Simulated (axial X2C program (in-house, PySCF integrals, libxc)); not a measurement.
# Relativistic diatomic calculation for FrGe⁻

System: FrGe⁻, single determinant with Ω = 2 (not the lowest found).
Method: PBE0, two-component X2C with atomic mean-field Coulomb and Gaunt terms, Fr dyall-av2z, Ge dyall-av2z (cores contracted) (axial X2C program (in-house, PySCF integrals, libxc)).

## The input
```
{"zs": [87, 32], "q": -1, "bas": ["dyall-av2z", "dyall-av2z"], "levels": ["PBE0", "HF", "PBE", "PBEsol"], "cc": false, "r0": 3.44, "npts": 10, "nst": 2, "ntry": 6}
```

The line is the task of a batch: nuclear charges, charge, bases, the levels to run, a first guess of the distance and further settings. This report covers PBE0 with spin-orbit coupling. The log is that of the reference distance 3.631 Å, started from orbitals converged before.

Launched within a batch (the task file carries these settings):
```bash
python <driver script> task.json out
```

## The program's output
```
two-component X2C + atomic mean field  PBE0
basis functions 212  fitting functions 1227  grid points 5807
iter        total energy     max residual
   1     -26378.499873813     3.13e-05
   2     -26378.499873816     7.44e-06
converged
one-electron -36791.99088375  Coulomb 10552.43609283  exact exchange -127.72715971  xc functional -391.26021856  nuclear repulsion 405.73653407  atomic mean-field constant -25.69423870
```

## The points of the curve

```tsv
R (Å)	E (hartree)	dipole (D; origin at the first atom, positive when the second is positive)	highest filled (eV)	lowest empty (eV)
3.159	−26378.492734	−1.68	0.33	1.16
3.304	−26378.496900	−2.76	0.30	1.18
3.413	−26378.498662	−3.58	0.28	1.19
3.522	−26378.499579	−4.42	0.25	1.20
3.631	−26378.499874	−5.24	0.23	1.20
3.758	−26378.499647	−6.21	0.19	1.21
3.885	−26378.498999	−7.17	0.16	1.22
4.049	−26378.497768	−8.40	0.12	1.22
4.248	−26378.495941	−9.87	0.06	1.22
```

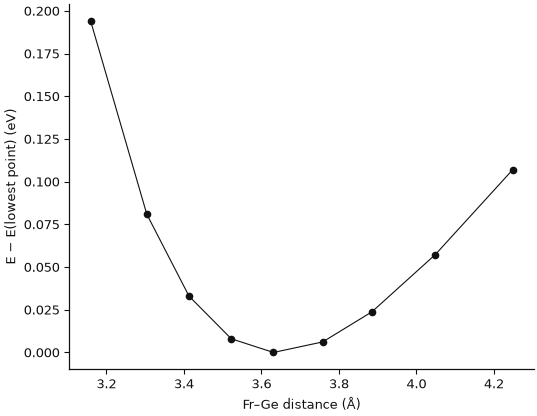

Fig. 1: Energy at 9 bond lengths, for one set of occupations held fixed; the line joins the points. A polynomial of degree 6 through 9 points gives rₑ = 3.641 Å, ωₑ = 70.30 cm⁻¹, ωₑxₑ = 0.27 cm⁻¹ and Bₑ = 0.02290 cm⁻¹. The minimum lies 0.73 eV below Fr + Ge⁻, each computed as one determinant at the same level.

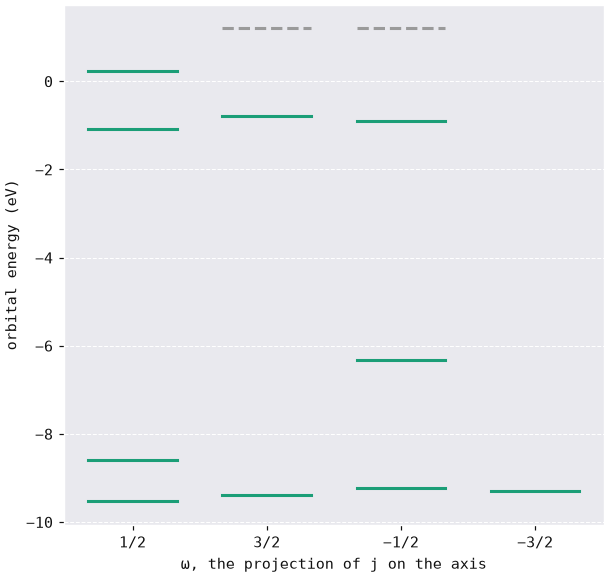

Fig. 2: Orbital energies near the frontier at 3.63 Å, filled (solid) and empty (dashed). The highest filled spinor (1/2; 65 % Fr s, 23 % Fr p) lies at 0.23 eV, the lowest empty one (−1/2; 100 % Fr p) at 1.20 eV. A filled level above zero is held only by the finite basis .

## Results in brief

- outcome: converged; a filled level lies above zero
- bond length rₑ: 3.641 Å
- ωₑ: 70.30 cm⁻¹
- energy at the minimum: −26378.49987 hartree
- depth below the fragments: 0.73 eV
- hardware: 1 thread of Arm Neoverse N1, 98 GiB of memory available, shared host
- wall time: 28 s
- peak memory: 0.49 GiB

## Notes

The highest filled level (PBE0, up to 0.33 eV) lies above zero. That is common for anions, where the functional's self-interaction leaves the outer electrons unbound; only the finite basis holds them, so such levels depend on it. To bear in mind: 9 of the 10 points asked for were kept.
